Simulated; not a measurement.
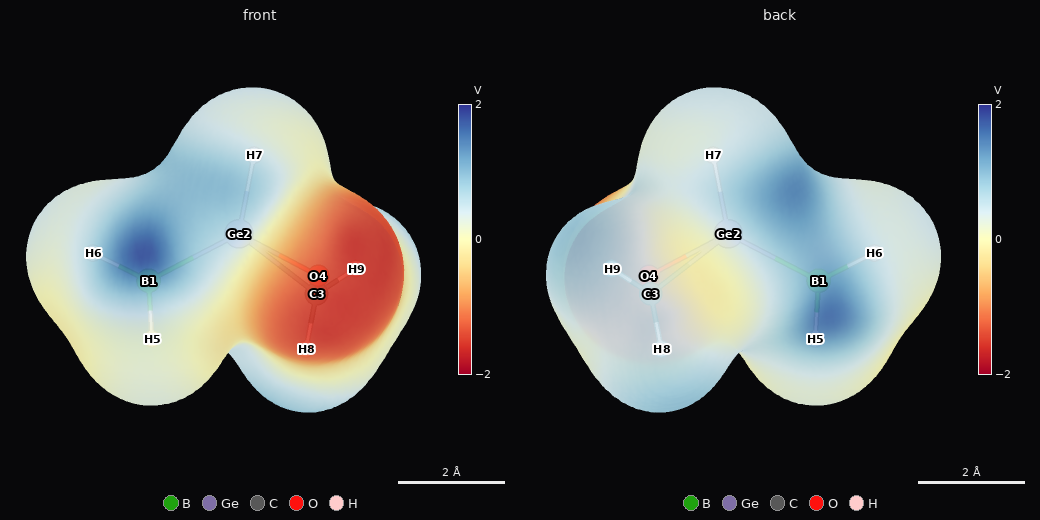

Figure. CH$_{5}$BGeO (SMILES [BH2][GeH]1[CH2][O]1). The molecular electrostatic potential painted on the density surface at 0.002 e/bohr³, seen from the front and from behind; red is negative and blue positive.

Geometry: PBE0-D4/def2-TZVP.

Level of theory: RKS PBE0-D4/def2-TZVPP.

```xyz
9

B    -0.6344    1.7500   -0.0856
Ge    0.6382    0.2469    0.2678
C     0.0904   -1.5483   -0.2521
O    -0.1727   -1.2260    1.0680
H    -1.7993    1.4990   -0.0892
H    -0.2429    2.8433   -0.3551
H     2.0841    0.3161    0.7598
H    -0.7752   -1.6677   -0.9045
H     0.9003   -2.2594   -0.4263
```

> Which sites attract a positive test charge, and which a negative one?

A positive charge is drawn to the negative regions and a negative charge to the positive ones. The most negative region (about −1.6 V) lies over O4, the most positive (about +1.7 V) over B1. O4 is a likely acceptor of a hydrogen bond.

The PBE0-D4/def2-TZVPP single point behind this (9 atoms in its input) took 4.2 s of wall time on 2 threads of Arm Neoverse V1. Launch command: `dft run in.yaml --threads 2 --pin off --events-out ev --progress --plain --max-ram 4352MiB`. The host was shared, and the program was a development build.
